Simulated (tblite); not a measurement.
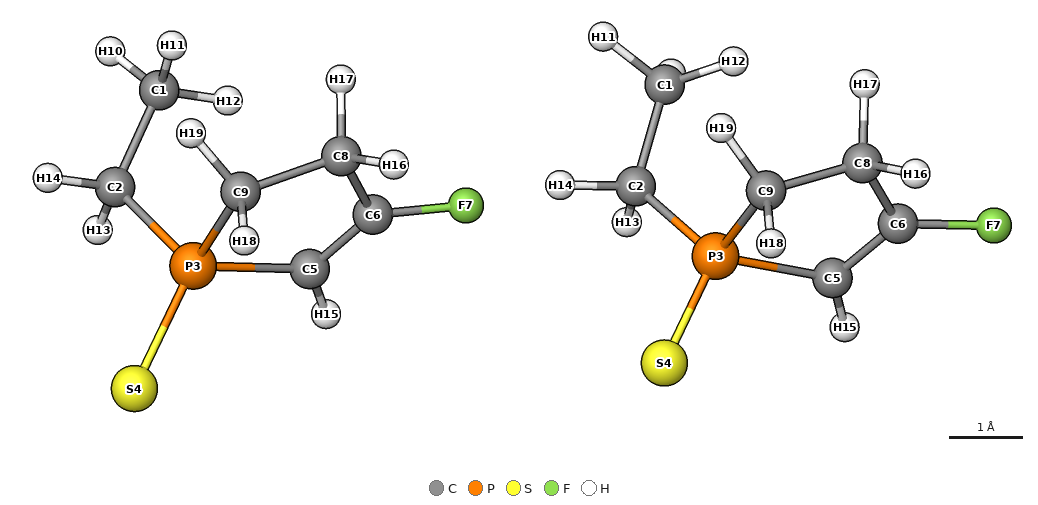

Two geometries of C₆H₁₀FPS, drawn at one scale. One is the start of a relaxation, the other its converged end. The picture is a ball-and-stick view, seen from a free direction.

Level of theory: GFN2-xTB geometry optimisation, gas phase in tblite 0.8.0. 

### Which one is relaxed?

The left one is the relaxed one. The largest move after the best rigid fit is that of H11, 1.30 Å. Largest moves by element: H 1.30 Å, S 0.39 Å, F 0.31 Å, C 0.24 Å, P 0.14 Å. Among the contacts that change: P3–S4 1.718 → 1.935 Å, C2–P3 1.776 → 1.849 Å, C6–C8 1.437 → 1.497 Å, C2–H13 1.148 → 1.095 Å. Bond angles that change, for instance: C6–C8–C9 115.0° → 107.2°, F7–C6–C8 123.7° → 116.0°, C2–P3–C5 113.4° → 106.1°. Groups turn about C1–C2 by about 55°. The energy falls by 217.9 kJ/mol in 156 geometry steps.
